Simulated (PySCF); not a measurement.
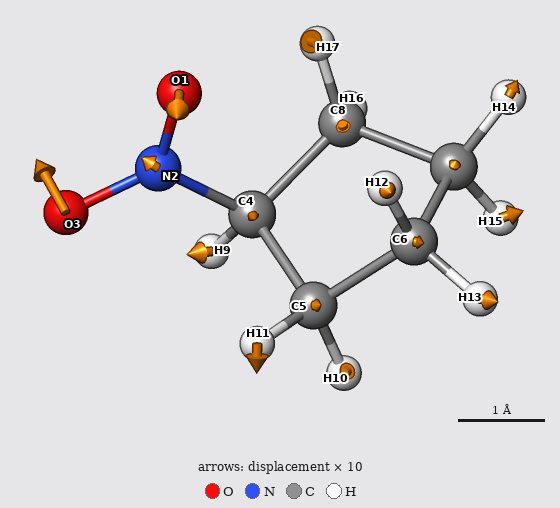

A relaxation of C₅H₉NO₂. The starting structure is drawn; orange arrows show the displacements, magnified 10 times. The two geometries are superimposed by the best rigid fit.

The picture is a ball-and-stick view, seen at a tilt.

The start comes from GFN2-xTB.

Theory: PBE0-D3(BJ)/def2-SVP geometry optimisation, gas phase (PySCF). 

### Atoms of which element are displaced furthest, and by how much?

Oxygen: up to 0.084 Å, against 0.043 Å for hydrogen.

### Describe the change and its energy.

Over 5 geometry steps the energy falls by 0.040 eV. An O atom moves most after the best rigid fit: 0.084 Å. By element the largest moves are O 0.084 Å, H 0.043 Å, N 0.026 Å, C 0.017 Å. Near-neighbour distances that change, for instance: C–N 1.482 → 1.509 Å. Bond angles that change, for instance: N–C–H 105.7° → 103.5°. Cost: 62 s on 1 thread of Intel(R) Xeon(R) Platinum 8488C (shared host).
